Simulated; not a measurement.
# CuAu/LiH/CuAu, plane by plane

A film of LiH between CuAu on both sides, with empty space beyond the electrodes. The picture shows the structure after relaxing the atoms with PBE.

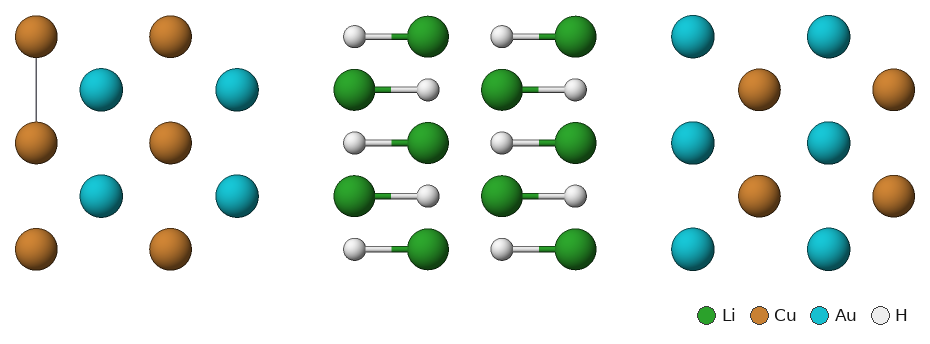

LiH has the rock-salt structure here. Left to right the picture shows four planes of CuAu, four planes that hold Li and H, and four planes of CuAu. From its first to its last plane the LiH film measures 5.94 Å. On both sides the electrode's nearest plane stands 3.16 Å away. To share one net in the plane, the materials are stretched (+) or compressed (−) along the interface: CuAu by −0.7 % and LiH by +0.8 %.

| plane | atoms | distance to the next (Å) |
| --- | --- | --- |
| 1 | 1 Cu | 1.75 |
| 2 | 1 Au | 1.86 |
| 3 | 1 Cu | 1.79 |
| 4 | 1 Au | 3.16 |
| 5 | 1 H and 1 Li | 1.97 |
| 6 | 1 H and 1 Li | 1.99 |
| 7 | 1 H and 1 Li | 1.97 |
| 8 | 1 H and 1 Li | 3.16 |
| 9 | 1 Au | 1.79 |
| 10 | 1 Cu | 1.86 |
| 11 | 1 Au | 1.75 |
| 12 | 1 Cu |  |

Run time: 67 s on 4 threads of Arm Neoverse V1, shared host (relaxation of atoms, PBE, LiCuHAu, 16 atoms, k-mesh 8×8×1, cutoff 420 eV).
